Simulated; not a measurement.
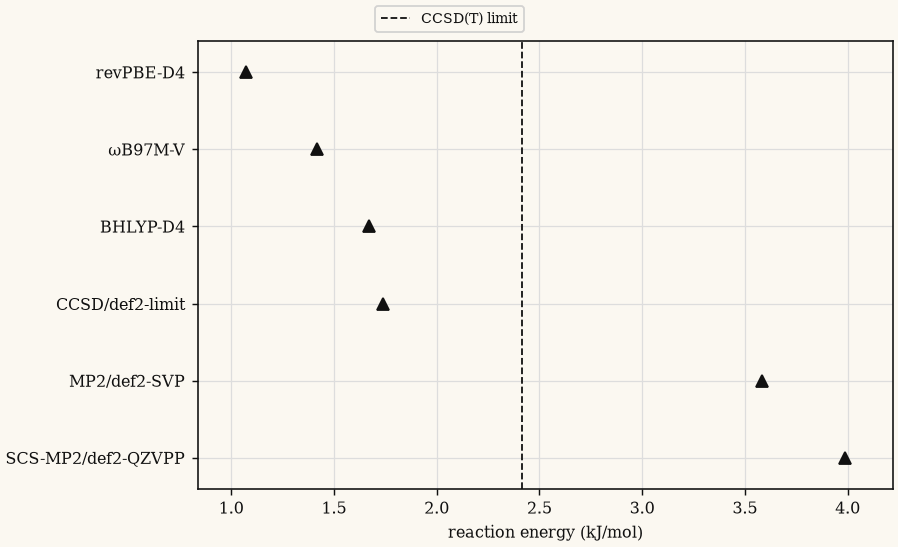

Electronic reaction energy of BGeH₄Cl ([BH2][GeH2][Cl]) + CH₇BSeSi (C[Se]B[SiH3]) → BGeSiH₆Cl ([SiH3][BH][GeH2][Cl]) + CH₅BSe (B[Se]C) (SMILES in brackets) at several levels (functionals in def2-TZVPP unless a basis is named), isolated molecules at PBE0-D4 triple-zeta geometries, minima by their frequencies, no zero-point or thermal terms. The line is frozen-core CCSD(T) at the basis limit (MP2 extrapolated from triple and quadruple zeta, plus CCSD(T) less MP2 in a smaller set). The distance of MP2/def2-SVP and SCS-MP2/def2-QZVPP to the limit includes basis error.

What do zero-point energy and temperature add?

Zero-point change 0.5 kJ/mol; at 298.15 K and 1 bar the CCSD(T) limit plus thermal terms gives an enthalpy of reaction of 2.8 and a free energy of 1.1 kJ/mol (harmonic PBE0-D4 modes, ideal gas).

What range do the values span, the line included?

From 1.1 kJ/mol (revPBE-D4) to 4.0 kJ/mol (SCS-MP2/def2-QZVPP).

Known limits of this run: no scalar relativity up to krypton; outer-core shells are correlated without core-valence functions, which makes the correlated values less sure; one conformer of each flexible molecule.
